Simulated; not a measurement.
**Run report: ZrSi$_{3}$O$_{8}$, geometry relaxation (part 1 of 2)**

- system: ZrSi$_{3}$O$_{8}$ (C2, 12 atoms in the cell)
- method: DFT PBE, scalar-relativistic, plane waves, PAW, no spin polarisation

The structure was made by a generator, so it may or may not be a known phase.

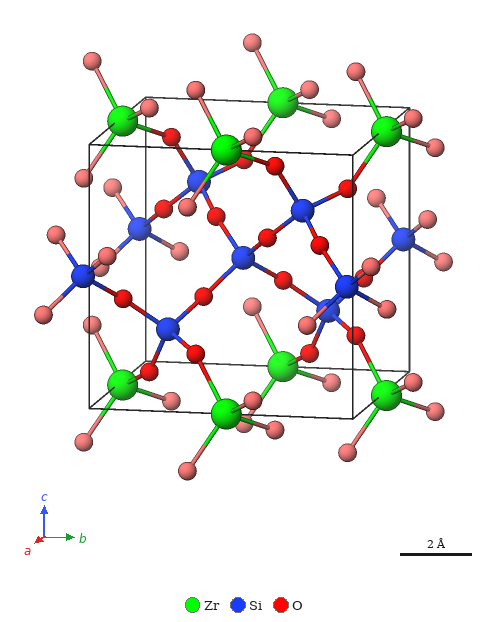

The input geometry (ball-and-stick view of the cell 2 times as large as that of the calculation, set on its symmetry axes, seen slightly off an axis; neighbours outside the cell are drawn fainter). An atom can appear more than once, as a periodic image.

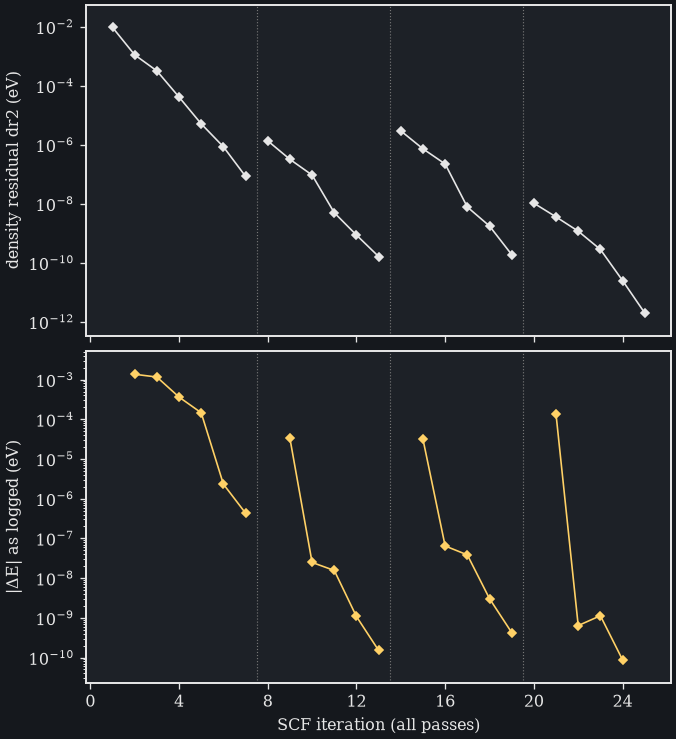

Convergence of the self-consistent field: density residual dr2 and size of the energy change against the SCF iteration. The dotted lines part the SCF passes of the relaxation: geometry steps, rejected trials and re-solves on a re-selected basis. The passes take 7, 6, 6 and 6 iterations.

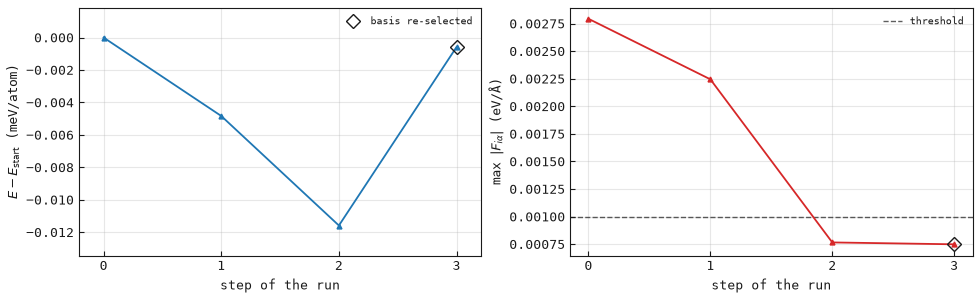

Progress of the relaxation, step by step (the first geometry is step 0 here and step 1 in the log). The energy falls by next to nothing (0.0 meV per atom) in 2 geometry steps. Largest force component: 0.0028 eV/Å at the start, 0.00075 eV/Å at the end. The pressure goes from −0.01 to 0.00 GPa. The atoms keep their places relative to the cell (all moves are under 0.005 Å). The space group stays C2 (No. 5). A last SCF at the same geometry on a re-selected plane-wave basis shifts the energy by +0.0 meV per atom. (Atoms are counted from 1 in the order of the input.)

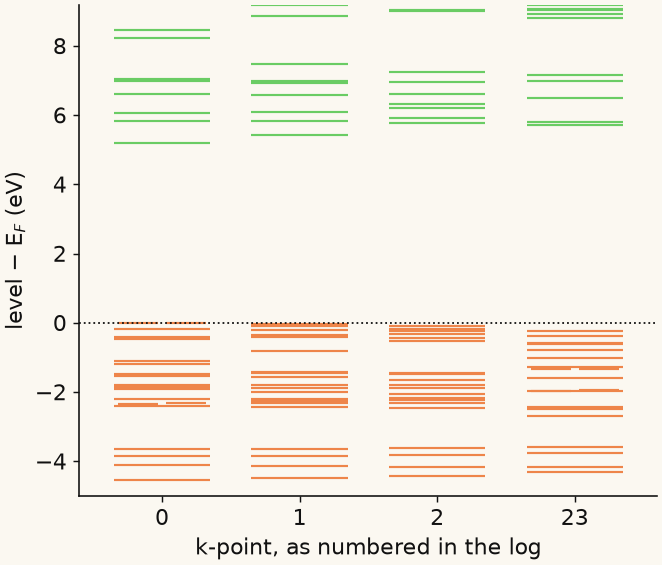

Kohn–Sham levels near the Fermi level (dotted) at the few k-points that the log prints; levels within 0.02 eV of each other stand side by side. Among these points the highest filled and lowest empty levels are 5.18 eV apart, which is the gap on the mesh.

The input and output of the run follow.

Input
```yaml
crystal:
  lattice:
    - [3.7632118877, -3.8309161048, -0.0003043822]
    - [3.7632118877, 3.8309161048, -0.0003043822]
    - [-0.0038859409, 0.0, 7.6155906323]
  atoms:
    - { symbol: Zr, position: [0.4798894951, 0.5201105049, 0.0] }
    - { symbol: Si, position: [0.9751639082, 0.4760642587, 0.7303488775] }
    - { symbol: Si, position: [0.5239357413, 0.0248360918, 0.2696511225] }
    - { symbol: Si, position: [0.0230690504, 0.9769309496, 0.5] }
    - { symbol: O, position: [0.0420240498, 0.2398605982, 0.60579032] }
    - { symbol: O, position: [0.5316661736, 0.8576887329, 0.0902641357] }
    - { symbol: O, position: [0.1423112671, 0.4683338264, 0.9097358643] }
    - { symbol: O, position: [0.7601394018, 0.9579759502, 0.39420968] }
    - { symbol: O, position: [0.0377575338, 0.739335556, 0.6316425738] }
    - { symbol: O, position: [0.5378912653, 0.314863212, 0.2086817257] }
    - { symbol: O, position: [0.685136788, 0.4621087347, 0.7913182743] }
    - { symbol: O, position: [0.260664444, 0.9622424662, 0.3683574262] }
basis:
  ecutwfc: 420
kpoints:
  mp_grid: { grid: [4, 4, 4] }
hamiltonian:
  xc: pbe
scf:
  occupations: { method: fixed }
output:
  forces: true
  stress: true
  eigenvalues: true
relax:
  adjacent_minimum: "off"
  f_tol: 0.001
  max_steps: 60
  cell: { stress_tol: 0.01 }
```

Launch command:
```bash
dft run input.yaml --threads 4 --pin off --max-ram 8192MiB --backend cpu --events-out ev --progress --plain --runs-dir out
```

Output
```
Engine: dft, x86_64-unknown-linux-gnu
Pseudopotentials: kind: paw
Pseudopotential: Zr, paw, valence charge 12, recommended cutoff 420 eV (normal), Zr.paw
Pseudopotential: Si, paw, valence charge 4, recommended cutoff 420 eV (normal), Si.paw
Pseudopotential: O, paw, valence charge 6, recommended cutoff 420 eV (normal), O.paw
Functional definition: PBE
  parameter kappa = 0.804
  parameter beta = 0.06672455060314922
  exchange = pbe_x(kappa = kappa, mu = beta*pi^2/3)
  correlation = pbe_c(beta = beta)
Crystal: 12 atoms, lattice volume = 219.581 Å³
Basis set: ecut = 420 eV, 4249 PW (Γ), exchange–correlation on 72×72×108 points (8 copies of the dense FFT grid, shifted against one another)
Bands: 48, of which v1, the nominal top of the filled ones, is band 36 counted from 1 (35 counted from 0)
Symmetry: 2 space group operations
Space group: C2 (ITA 5), of the structure as read, at distance tolerance 6.0e-5 Å
k-points: 24 of 64 (time reversal used)
Non-local potential: Zr, projectors of the file, l = 0: 3, l = 1: 2, l = 2: 2, l = 3: 2
Non-local potential: Si, projectors of the file, l = 0: 2, l = 1: 2, l = 2: 2
Non-local potential: O, projectors of the file, l = 0: 2, l = 1: 2, l = 2: 1
PAW form: soft (Blöchl's): semilocal exchange-correlation on the pseudo side does not see the compensation charge
PAW one-centre angular grid: Zr, 590 points (default); XC on 64 Gauss nodes
PAW one-centre angular grid: Si, 110 points (default); XC on 64 Gauss nodes
PAW one-centre angular grid: O, 110 points (default); XC on 64 Gauss nodes
Initial density: superposition of atomic densities (neutral atoms: chi_scale 0, normalization atom), corrected by the library's trained network
Initial wavefunctions: pseudopotential atomic-orbital guess
Functional: x = pbe(κ = 0.804, μ = 0.2195149727645171), c = pbe(β = 0.06672455060314922)
SCF iter   1: F=—  HF=-10645.444203 eV  |F-HF|=—  |Δ(HF+E_count)|=         —  Δρ=2.17e-3  dr2=9.44e-3  ethr=1.77e-3  ⟨swp⟩=4.0  Hψ=4613  notcnv=0  defer=235
preconditioner: auto → Resta (q_TF=auto, 2.266 Å⁻¹)  ε∞=3.0  [insulator: Δε(μ)=5.153 eV  Ē_g=14.116 eV  n_scr=36 (ndim 8)  ℏωp=20.0 eV  f_vac=0.313  ε∞_Penn≈3.0]
SCF iter   2: F=—  HF=-10645.445562 eV  |F-HF|=—  |Δ(HF+E_count)|=   1.36e-3  Δρ=9.40e-4  dr2=1.11e-3  ethr=1.31e-5  ⟨swp⟩=3.0  Hψ=2239  notcnv=0  defer=240
SCF iter   3: F=—  HF=-10645.446718 eV  |F-HF|=—  |Δ(HF+E_count)|=   1.16e-3  Δρ=4.12e-4  dr2=3.18e-4  ethr=1.55e-6  ⟨swp⟩=2.0  Hψ=1540  notcnv=0  defer=240
SCF iter   4: F=—  HF=-10645.447081 eV  |F-HF|=—  |Δ(HF+E_count)|=   3.63e-4  Δρ=1.42e-4  dr2=4.12e-5  ethr=4.42e-7  ⟨swp⟩=2.0  Hψ=1623  notcnv=0  defer=240
SCF iter   5: F=—  HF=-10645.447227 eV  |F-HF|=—  |Δ(HF+E_count)|=   1.46e-4  Δρ=5.10e-5  dr2=5.10e-6  ethr=5.72e-8  ⟨swp⟩=2.0  Hψ=1607  notcnv=0  defer=229
SCF iter   6: F=—  HF=-10645.447229 eV  |F-HF|=—  |Δ(HF+E_count)|=   2.33e-6  Δρ=2.07e-5  dr2=8.51e-7  ethr=7.09e-9  ⟨swp⟩=2.0  Hψ=1605  notcnv=0  defer=235
SCF iter   7: F=-10645.447230 eV  HF=-10645.447230 eV  |F-HF|=1.51e-8  |Δ(HF+E_count)|=   4.33e-7  Δρ=6.35e-6  dr2=8.47e-8  ethr=1.39e-10  ⟨swp⟩=14.2  Hψ=7395  notcnv=0
SCF 1 converged in 7 iterations: F = -10645.447230 eV  dr2 = 8.47e-8
  greatest PAW one-centre occupation: 0.996 electrons in one spin orbital (limit 2), on the Zr atom at site 0 (counted from 0), in its partial waves of l = 0
relax step   1: F+E_penalty+E_count = -10645.44722988 eV  Δ(F+E_penalty+E_count) = +0.000e0 eV  max|allowed force component| = 2.794e-3 eV/Å  Δτ_max = 0.0000 Å  P = -0.009 GPa  Ω = 219.581 Å³  (7 SCF iters, dr2 threshold 1.00e-7 eV, accepted)
Crystal: 12 atoms, lattice volume = 219.561 Å³
Initial density: handed on by an earlier stage of this run
Initial wavefunctions: those handed on with the density
iter 1 solved again at ethr=1.91e-9 eV; its pass at ethr=3.10e-3 eV (dr2=1.37e-6 eV) is discarded
SCF iter   1: F=—  HF=-10645.447321 eV  |F-HF|=—  |Δ(HF+E_count)|=         —  Δρ=2.81e-5  dr2=1.35e-6  ethr=1.91e-9  ⟨swp⟩=2.0  Hψ=4128  notcnv=0  defer=7
preconditioner: auto → Resta (q_TF=auto, 2.266 Å⁻¹)  ε∞=3.0  [insulator: Δε(μ)=5.182 eV  Ē_g=14.125 eV  n_scr=36 (ndim 8)  ℏωp=20.0 eV  f_vac=0.311  ε∞_Penn≈3.0]
SCF iter   2: F=—  HF=-10645.447288 eV  |F-HF|=—  |Δ(HF+E_count)|=   3.30e-5  Δρ=1.43e-5  dr2=3.19e-7  ethr=1.88e-9  ⟨swp⟩=2.0  Hψ=1789  notcnv=0  defer=7
SCF iter   3: F=—  HF=-10645.447288 eV  |F-HF|=—  |Δ(HF+E_count)|=   2.48e-8  Δρ=7.04e-6  dr2=9.35e-8  ethr=4.43e-10  ⟨swp⟩=2.0  Hψ=1645  notcnv=0  defer=7
SCF iter   4: F=—  HF=-10645.447288 eV  |F-HF|=—  |Δ(HF+E_count)|=   1.56e-8  Δρ=1.49e-6  dr2=4.95e-9  ethr=1.30e-10  ⟨swp⟩=2.0  Hψ=1642  notcnv=0  defer=7
SCF iter   5: F=—  HF=-10645.447288 eV  |F-HF|=—  |Δ(HF+E_count)|=   1.08e-9  Δρ=6.27e-7  dr2=8.66e-10  ethr=6.87e-12  ⟨swp⟩=2.0  Hψ=1504  notcnv=0  defer=7
SCF iter   6: F=-10645.447288 eV  HF=-10645.447288 eV  |F-HF|=3.09e-11  |Δ(HF+E_count)|=  1.51e-10  Δρ=2.78e-7  dr2=1.62e-10  ethr=1.00e-12  ⟨swp⟩=7.5  Hψ=5465  notcnv=0
SCF 2 converged in 6 iterations: F = -10645.447288 eV  dr2 = 1.62e-10
relax step   2: F+E_penalty+E_count = -10645.44728756 eV  Δ(F+E_penalty+E_count) = -5.768e-5 eV  max|allowed force component| = 2.245e-3 eV/Å  Δτ_max = 0.0004 Å  P = -0.003 GPa  Ω = 219.561 Å³  energy of the carried Pulay correction = +5.394e-5 eV  (6 SCF iters, dr2 threshold 6.09e-10 eV, accepted)
Crystal: 12 atoms, lattice volume = 219.532 Å³
Basis set: ecut = 420 eV, 4245 PW (Γ), exchange–correlation on 72×72×108 points (8 copies of the dense FFT grid, shifted against one another)
iter 1 solved again at ethr=4.13e-9 eV; its pass at ethr=3.10e-3 eV (dr2=2.97e-6 eV) is discarded
SCF iter   1: F=—  HF=-10645.447401 eV  |F-HF|=—  |Δ(HF+E_count)|=         —  Δρ=4.16e-5  dr2=2.94e-6  ethr=4.13e-9  ⟨swp⟩=2.0  Hψ=4128  notcnv=0  defer=95
preconditioner: auto → Resta (q_TF=auto, 2.266 Å⁻¹)  ε∞=3.0  [insulator: Δε(μ)=5.183 eV  Ē_g=14.125 eV  n_scr=36 (ndim 8)  ℏωp=20.0 eV  f_vac=0.311  ε∞_Penn≈3.0]
SCF iter   2: F=—  HF=-10645.447369 eV  |F-HF|=—  |Δ(HF+E_count)|=   3.13e-5  Δρ=2.19e-5  dr2=7.24e-7  ethr=4.09e-9  ⟨swp⟩=2.0  Hψ=1592  notcnv=0  defer=95
SCF iter   3: F=—  HF=-10645.447369 eV  |F-HF|=—  |Δ(HF+E_count)|=   6.45e-8  Δρ=1.04e-5  dr2=2.22e-7  ethr=1.01e-9  ⟨swp⟩=2.0  Hψ=1623  notcnv=0  defer=95
SCF iter   4: F=—  HF=-10645.447369 eV  |F-HF|=—  |Δ(HF+E_count)|=   3.85e-8  Δρ=2.11e-6  dr2=7.72e-9  ethr=3.09e-10  ⟨swp⟩=2.0  Hψ=1627  notcnv=0  defer=95
SCF iter   5: F=—  HF=-10645.447369 eV  |F-HF|=—  |Δ(HF+E_count)|=   3.04e-9  Δρ=9.58e-7  dr2=1.75e-9  ethr=1.07e-11  ⟨swp⟩=2.0  Hψ=1710  notcnv=0  defer=95
SCF iter   6: F=-10645.447369 eV  HF=-10645.447369 eV  |F-HF|=1.02e-10  |Δ(HF+E_count)|=  4.26e-10  Δρ=2.90e-7  dr2=1.88e-10  ethr=1.00e-12  ⟨swp⟩=7.2  Hψ=6590  notcnv=0
SCF 3 converged in 6 iterations: F = -10645.447369 eV  dr2 = 1.88e-10
relax step   3: F+E_penalty+E_count = -10645.44736914 eV  Δ(F+E_penalty+E_count) = -8.158e-5 eV  max|allowed force component| = 7.659e-4 eV/Å  Δτ_max = 0.0007 Å  P = +0.001 GPa  Ω = 219.532 Å³  energy of the carried Pulay correction = +1.333e-4 eV  (6 SCF iters, dr2 threshold 3.15e-10 eV, accepted)
Initial wavefunctions: pseudopotential atomic-orbital guess (no wavefunctions were taken with the density)
iter 1 solved again at ethr=5.99e-8 eV; its pass at ethr=3.10e-3 eV (dr2=4.31e-5 eV) is discarded
```

The PBE cell relaxation behind this (12 atoms in its input) took 12 s of wall time on 4 threads of Intel Xeon 6975P-C (Granite Rapids), with a peak memory of 0.71 GiB. The host was shared, so the time is rough. The program was a development build.
